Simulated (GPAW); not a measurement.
# Work function of Cr2CCl2 MXene monolayer at several levels, part 2 of 2

How far do functional and basis move the work function of Cr2CCl2 MXene monolayer?

GPAW 26.7.0; GPAW, PAW setups; layer in a repeated cell with vacuum, relaxation of atoms and in-plane cell (the session's first sound run).

So far, upper work function (eV): step 3 (the slab's potential, PBE, GPAW) 5.21; step 4 (RPBE) 5.13; step 5 (LDA) 5.42.

**6. Self-consistent run: xc = "revPBE"**

Level of this step: GPAW, PAW setups; slab in vacuum (GPAW).

The same geometry under revPBE, to see how far the functional moves the levels against the vacuum.

File run.py:

```python
import json
import numpy as np
from ase import Atoms
from gpaw import GPAW, PW

slab = Atoms(
    ['Cl', 'Cr', 'C', 'Cr', 'Cl'],
    positions=[
        [-0.00000, 1.83484, 8.00000],
        [1.58902, 0.91743, 9.65187],
        [-0.00000, -0.00000, 10.58319],
        [-0.00000, 1.83484, 11.51451],
        [1.58902, 0.91743, 13.16637]],
    cell=[[3.17805, -0.0, 0.0], [-1.58902, 2.75227, 0.0], [0.0, 0.0, 21.1664]],
    pbc=[True, True, False],
    magmoms=[0.0, 2.0, 0.0, 2.0, 0.0])

slab.calc = GPAW(mode=PW(500), xc='revPBE', kpts={'size': (12, 12, 1), 'gamma': True},
                 occupations={'name': 'fermi-dirac', 'width': 0.05}, nbands='160%',
                 convergence={'density': 1e-05}, maxiter=200,
                 poissonsolver={'dipolelayer': 'xy'},
                 symmetry={'tolerance': 1e-3}, txt='slab.txt')
result = {}
energy = slab.get_potential_energy()
fermi = slab.calc.get_fermi_level()
v = slab.calc.get_electrostatic_potential().mean((0, 1)) - fermi
n = slab.calc.get_pseudo_density().mean((0, 1))
L = slab.cell[2, 2]
z = np.arange(len(v)) * L / len(v)
low, high = slab.positions[:, 2].min(), slab.positions[:, 2].max()
below, above = np.interp([low - 5.8, high + 5.8], z, v)
slopes = [np.interp(x, z, np.gradient(v, z)) for x in (low - 5.8, high + 5.8)]
eps = np.array([[slab.calc.get_eigenvalues(k, s) for k in range(len(slab.calc.get_ibz_k_points()))]
                for s in range(slab.calc.get_number_of_spins())]) - fermi
top, bottom = eps[eps < 0].max(), eps[eps > 0].min()
dipole = slab.get_dipole_moment()[2]
print(f'energy {energy:.4f} eV, Fermi level {fermi:.4f} eV, dipole {dipole:.5f} e A')
print(f'potential 5.8 A off the faces, from the Fermi level: lower {below:.4f} eV, upper {above:.4f} eV')
print(f'slope of the potential there: lower {slopes[0]:.5f}, upper {slopes[1]:.5f} eV/A')
print(f'nearest levels on the mesh: {top:.4f} and {bottom:.4f} eV')
print('magnetic moment', round(slab.get_magnetic_moment(), 3))
result.update(energy=energy, fermi=fermi, dipole=dipole, below=below, above=above, slopes=slopes, edges=[top, bottom],
              z=z.tolist(), v=v.tolist(), n=n.tolist(), positions=slab.positions.tolist(),
              forces=slab.get_forces(apply_constraint=False).tolist(), moments=slab.get_magnetic_moments().tolist())
json.dump(result, open('result.json', 'w'))
```

The run is started by

```console
$ OMP_NUM_THREADS=1 OPENBLAS_NUM_THREADS=1 python run.py
```

The program printed:

```text
energy -31.9526 eV, Fermi level -0.2874 eV, dipole -0.00004 e A
potential 5.8 A off the faces, from the Fermi level: lower 5.1111 eV, upper 5.1186 eV
slope of the potential there: lower -0.00008, upper 0.00008 eV/A
nearest levels on the mesh: -0.0067 and 0.0322 eV
magnetic moment 3.338
```

It took 2.2 min on 1 thread of Arm Neoverse V2, shared host; peak memory 0.32 GiB.

Numbers from this step:

| Property | Result |
| --- | --- |
| dipole along the normal | -4.44e-5 e·Å |
| levels nearest the Fermi level on the mesh | -0.006738, 0.03215 eV from the Fermi level |
| upper work function | 5.119 eV |
| lower work function | 5.111 eV |
| site moments | 0.002434, 1.663, -0.09957, 1.663, 0.002434 μB |
| sum of the site moments | 3.231 μB |

The upper face's work function is 5.119 eV, against 5.208 eV in the first plane-wave PBE run at this geometry.

**7. Self-consistent run: xc = "vdW-DF2"**

The same geometry under vdW-DF2, to see how far the functional moves the levels against the vacuum (the van der Waals functionals take revPBE setups).

Changes to run.py since step 6:

```diff
@@ -17,3 +17,3 @@
 
-slab.calc = GPAW(mode=PW(500), xc='revPBE', kpts={'size': (12, 12, 1), 'gamma': True},
+slab.calc = GPAW(mode=PW(500), xc='vdW-DF2', kpts={'size': (12, 12, 1), 'gamma': True},
                  occupations={'name': 'fermi-dirac', 'width': 0.05}, nbands='160%',
```

The program printed:

```text
energy -188.8320 eV, Fermi level -0.6497 eV, dipole -0.00004 e A
potential 5.8 A off the faces, from the Fermi level: lower 5.6111 eV, upper 5.6186 eV
slope of the potential there: lower -0.00011, upper 0.00011 eV/A
nearest levels on the mesh: -0.0228 and 0.0090 eV
magnetic moment 2.966
```

Wall time 2.6 min (1 thread); peak memory 0.52 GiB.

Numbers from this step:

- dipole along the normal: -4.19e-5 e·Å
- levels nearest the Fermi level on the mesh: -0.02278, 0.009037 eV from the Fermi level
- upper work function: 5.619 eV
- lower work function: 5.611 eV
- site moments: 0.002688, 1.478, -0.07987, 1.478, 0.002688 μB
- sum of the site moments: 2.881 μB

The upper face's work function is 5.619 eV, against 5.208 eV in the first plane-wave PBE run at this geometry.

**8. OptPBE vdW: xc = "optPBE-vdW"**

The same geometry under optPBE-vdW, to see how far the functional moves the levels against the vacuum (the van der Waals functionals take revPBE setups).

Changes to run.py since step 7:

```diff
@@ -17,3 +17,3 @@
 
-slab.calc = GPAW(mode=PW(500), xc='vdW-DF2', kpts={'size': (12, 12, 1), 'gamma': True},
+slab.calc = GPAW(mode=PW(500), xc='optPBE-vdW', kpts={'size': (12, 12, 1), 'gamma': True},
                  occupations={'name': 'fermi-dirac', 'width': 0.05}, nbands='160%',
```

The program printed:

```text
energy -63.5107 eV, Fermi level -0.5578 eV, dipole -0.00004 e A
potential 5.8 A off the faces, from the Fermi level: lower 5.4519 eV, upper 5.4594 eV
slope of the potential there: lower -0.00009, upper 0.00009 eV/A
nearest levels on the mesh: -0.0078 and 0.0411 eV
magnetic moment 3.196
```

Elapsed: 2.5 min, on 1 thread; peak memory 0.52 GiB.

Numbers from this step:

```yaml
dipole_along_the_normal: -4.32e-5 e·Å
levels_nearest_the_fermi_level_on_the_mesh: -0.007837, 0.04107 eV from the Fermi level
upper_work_function: 5.459 eV
lower_work_function: 5.452 eV
site_moments: 0.001624, 1.589, -0.09040, 1.589, 0.001624 μB
sum_of_the_site_moments: 3.091 μB
```

The electrostatic potential energy of an electron (without an applied field's), less the Fermi level, planar mean oscillates, so the rows of the table below give means over windows of 1.42 Å about each position, cut where the curve ends. Its maxima inside the range that stand out by 2 % of the span (Å: eV): 8.8: -2.94, 10.2: -10.2, 11.0: -10.2, 12.4: -2.94. Its minima: 8.0: -18.7, 9.6: -14.6, 10.6: -13.3, 11.5: -14.6, 13.1: -18.7.

Table of electrostatic potential energy of an electron (without an applied field's), less the Fermi level, planar mean by z; means over each step:

```tsv
z (Å)	electrostatic potential energy of an electron (without an applied field's), less the Fermi level, planar mean (eV)
0.71	5.45
2.13	5.45
3.55	5.45
4.97	5.45
6.39	4.93
7.81	-8.85
9.23	-8.58
10.65	-11.6
12.07	-8.02
13.49	-7.85
14.91	5.12
16.33	5.46
17.75	5.46
19.17	5.46
20.59	5.46
```

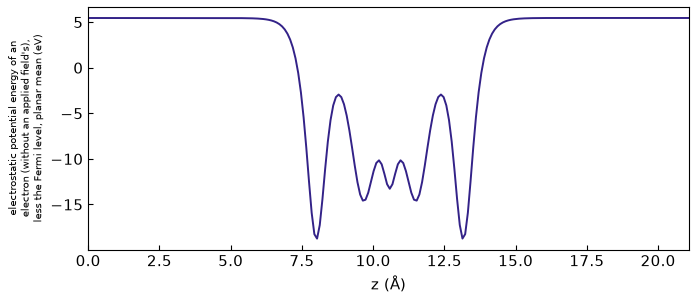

Electrostatic potential energy of an electron (without an applied field's), less the Fermi level, planar mean, plotted against z.

The upper face's work function is 5.459 eV, against 5.208 eV in the first plane-wave PBE run at this geometry.

**9. Real-space grid: mode = "fd"**

A real-space grid is a second complete basis, so it checks the plane-wave result.

Changes to run.py since step 8:

```diff
@@ -3,3 +3,3 @@
 from ase import Atoms
-from gpaw import GPAW, PW
+from gpaw import GPAW
 
@@ -17,3 +17,3 @@
 
-slab.calc = GPAW(mode=PW(500), xc='optPBE-vdW', kpts={'size': (12, 12, 1), 'gamma': True},
+slab.calc = GPAW(mode='fd', h=0.18, xc='PBE', kpts={'size': (12, 12, 1), 'gamma': True},
                  occupations={'name': 'fermi-dirac', 'width': 0.05}, nbands='160%',
```

The program printed:

```text
energy -33.8078 eV, Fermi level -5.2071 eV, dipole -0.00030 e A
potential 5.8 A off the faces, from the Fermi level: lower 5.2034 eV, upper 5.2109 eV
slope of the potential there: lower -0.00000, upper 0.00000 eV/A
nearest levels on the mesh: -0.0252 and 0.0161 eV
magnetic moment 3.269
```

Elapsed: 8.2 min, on 1 thread; peak memory 0.8 GiB.

This step gave:

| Property | Result |
| --- | --- |
| dipole along the normal | -3.03e-4 e·Å |
| levels nearest the Fermi level on the mesh | -0.02520, 0.01607 eV from the Fermi level |
| upper work function | 5.211 eV |
| lower work function | 5.203 eV |
| site moments | 0.002958, 1.626, -0.09451, 1.626, 0.002958 μB |
| sum of the site moments | 3.164 μB |

The electrostatic potential energy of an electron (without an applied field's), less the Fermi level, planar mean oscillates, so the rows of the table below give means over windows of 1.46 Å about each position, cut where the curve ends. Its maxima inside the range that stand out by 2 % of the span (Å: eV): 8.8: -2.99, 10.2: -10.2, 10.9: -10.2, 12.4: -2.99. Its minima: 8.0: -18.9, 9.7: -14.7, 10.6: -13.3, 11.5: -14.7, 13.1: -18.8.

The electrostatic potential energy of an electron (without an applied field's), less the Fermi level, planar mean by z; means over each step:

```tsv
z (Å)	electrostatic potential energy of an electron (without an applied field's), less the Fermi level, planar mean (eV)
0.73	5.20
2.19	5.20
3.65	5.20
5.11	5.20
6.57	4.26
8.03	-9.61
9.49	-9.85
10.95	-12.3
12.41	-8.30
13.87	-2.97
15.33	5.13
16.79	5.21
18.25	5.21
19.71	5.21
```

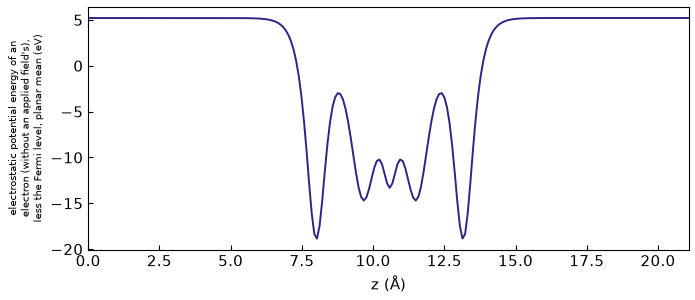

Electrostatic potential energy of an electron (without an applied field's), less the Fermi level, planar mean, plotted against z.

The upper face's work function is 5.211 eV, against 5.208 eV in the first plane-wave PBE run at this geometry.

**10. Atomic orbitals: mode = "lcao"**

Atom-centred orbitals end a few angstrom from the surface, which tests how much the density's tail matters.

Changes to run.py since step 9:

```diff
@@ -17,4 +17,4 @@
 
-slab.calc = GPAW(mode='fd', h=0.18, xc='PBE', kpts={'size': (12, 12, 1), 'gamma': True},
-                 occupations={'name': 'fermi-dirac', 'width': 0.05}, nbands='160%',
+slab.calc = GPAW(mode='lcao', basis='dzp', h=0.18, xc='PBE', kpts={'size': (12, 12, 1), 'gamma': True},
+                 occupations={'name': 'fermi-dirac', 'width': 0.05}, nbands='120%',
                  convergence={'density': 1e-05}, maxiter=200,
```

The program printed:

```text
energy -32.1893 eV, Fermi level -5.0019 eV, dipole -0.00031 e A
potential 5.8 A off the faces, from the Fermi level: lower 4.9982 eV, upper 5.0057 eV
slope of the potential there: lower 0.00000, upper 0.00000 eV/A
nearest levels on the mesh: -0.0058 and 0.0137 eV
magnetic moment 3.258
```

Wall time 3 min (1 thread); peak memory 0.29 GiB.

This step gave:

- dipole along the normal: -3.05e-4 e·Å
- levels nearest the Fermi level on the mesh: -0.005792, 0.01372 eV from the Fermi level
- upper work function: 5.006 eV
- lower work function: 4.998 eV
- site moments: 1.31e-4, 1.603, -0.09997, 1.603, 1.31e-4 μB
- sum of the site moments: 3.105 μB

The upper face's work function is 5.006 eV, against 5.208 eV in the first plane-wave PBE run at this geometry.

**11. The ladder**

Times are for 1 thread of Arm Neoverse V2, shared host. The series side by side:

```tsv
no.	run	upper work function (eV)	lower work function (eV)	time	memory (GiB)
1	pw	5.208	5.200	2.2 min	0.33
2	RPBE	5.127	5.120	2.2 min	0.32
3	LDA	5.417	5.409	2.4 min	0.31
4	revPBE	5.119	5.111	2.2 min	0.32
5	vdW DF2	5.619	5.611	2.6 min	0.52
6	optPBE vdW	5.459	5.452	2.5 min	0.52
7	fd	5.211	5.203	8.2 min	0.8
8	lcao	5.006	4.998	3 min	0.29
```

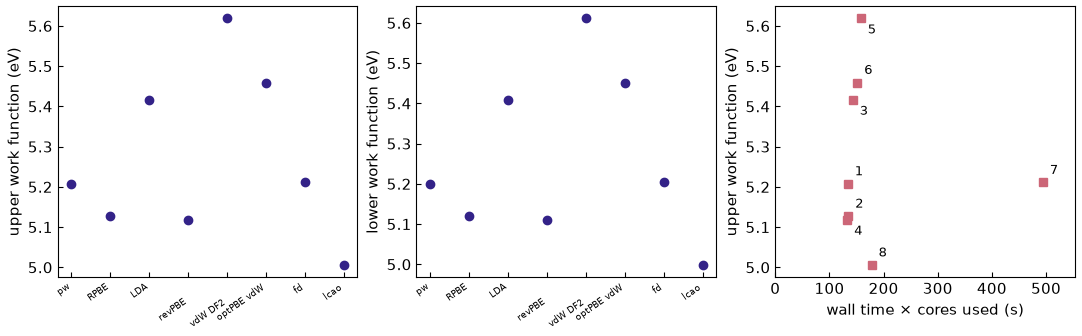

The series as plots; the last panel sets the first result against cost, with the runs numbered as in the table.

**12. Side by side**

Results and costs are gathered.

This step: comparison of work functions, dipole and cost (GPAW 26.7.0).

Ladder, by row:

```tsv
step	code	work function, upper (eV)	work function, lower (eV)	dipole (e Å)	wall time (s)	peak memory (GiB)	threads
pw	GPAW	5.208	5.2	-4.40e-5	134.1	0.33	1
RPBE	GPAW	5.127	5.12	-4.46e-5	134.8	0.32	1
LDA	GPAW	5.417	5.409	-4.07e-5	143.1	0.31	1
revPBE	GPAW	5.119	5.111	-4.44e-5	132.9	0.32	1
vdW-DF2	GPAW	5.619	5.611	-4.19e-5	158	0.52	1
optPBE-vdW	GPAW	5.459	5.452	-4.32e-5	151.4	0.52	1
fd	GPAW	5.211	5.203	-3.03e-4	494.2	0.8	1
lcao	GPAW	5.006	4.998	-3.05e-4	178	0.29	1
```

**13. A changed run**

One more run, with changed settings.

This step: GPAW, PAW setups; slab in vacuum (GPAW 26.7.0).

Changes to run.py since step 10:

```diff
@@ -3,3 +3,3 @@
 from ase import Atoms
-from gpaw import GPAW
+from gpaw import GPAW, PW
 
@@ -14,8 +14,8 @@
     cell=[[3.17805, -0.0, 0.0], [-1.58902, 2.75227, 0.0], [0.0, 0.0, 21.1664]],
-    pbc=[True, True, False],
+    pbc=[True, True, True],
     magmoms=[0.0, 2.0, 0.0, 2.0, 0.0])
 
-slab.calc = GPAW(mode='lcao', basis='dzp', h=0.18, xc='PBE', kpts={'size': (12, 12, 1), 'gamma': True},
-                 occupations={'name': 'fermi-dirac', 'width': 0.05}, nbands='120%',
-                 convergence={'density': 1e-05}, maxiter=200,
+slab.calc = GPAW(mode=PW(500), xc='PBE', kpts={'size': (12, 12, 1), 'gamma': True},
+                 occupations={'name': 'fermi-dirac', 'width': 0.05}, nbands='160%',
+                 convergence={'density': 1e-05}, maxiter=100,
                  poissonsolver={'dipolelayer': 'xy'},
```

The program printed:

```text
AssertionError
```

It took 0.84 s on 1 thread; peak memory 0.16 GiB.

The input was rejected at the start.

The fault put into the input: a dipole layer in a cell that repeats along the normal (pbc_z = true).

**14. What came out**

```yaml
work_function_upper_and_lower_face: 5.208 and 5.200 eV
dipole_along_the_normal: -4.4e-5 e Å, near the numerical noise
```

What this shows: With plane waves and PBE the work function is 5.21 eV on the upper face and 5.20 eV on the lower. Over the sound runs of the table the upper face's work function spans 5.006 (lcao) to 5.619 eV (vdW-DF2). Atomic orbitals miss the plane-wave value by -0.20 eV, since they describe the tail of the density in the vacuum poorly. The starting lattice was a guess from atomic radii; the relaxation moved it by 12 %. One magnetic start was tried; another order may lie lower. The layer's cell and atoms come from the relaxation; spin-orbit coupling and temperature are left out.

[Logs are printed without paths, hosts, clocks, repeated set-up lines and the standing remarks that a program may print on its own settings, such as how far it seeks lower states.]

[Hosts, paths, dates, database ids (printed as entryN), source tags and the programs' standing remarks are cut or masked in the printed files.]
